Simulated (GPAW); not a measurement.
# Eigenchannels: Pt chain with one Sn atom in line

The transmission of a Pt chain with one Sn atom in line is taken apart here into eigenchannels, independent ways through the junction (PBE in GPAW, DZP basis). They are numbered by size at each energy, so that one number can stand for different waves at different energies. At some energies further channels pass something, which are left out here. The atoms stand where they were built, without relaxation. Spin–orbit coupling is left out. Both spins are treated alike.

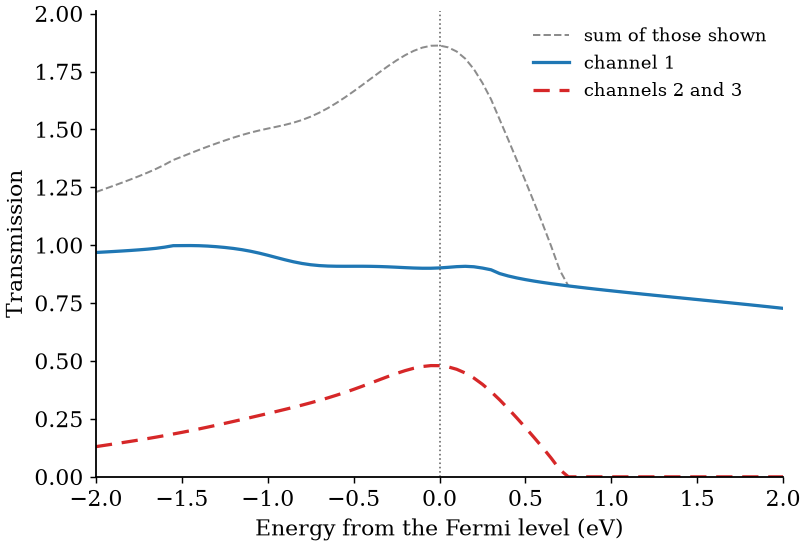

At the Fermi level channel 1, channel 2 and channel 3 pass 0.90, 0.48 and 0.48 of an electron wave for each spin. In this window channel 2 passes more than a tenth only up to 0.60 eV. The leads are straight, evenly spaced chains, which a free chain of such atoms needn't be.

Values given without a source come from calculations.

Measured cost: 2.7 min on 1 thread of Arm Neoverse V1, shared host (GPAW, transmission, PBE, LCAO, SnPt14, 15 atoms, k-mesh 1×1×2, basis dzp, transverse mesh 1×1).
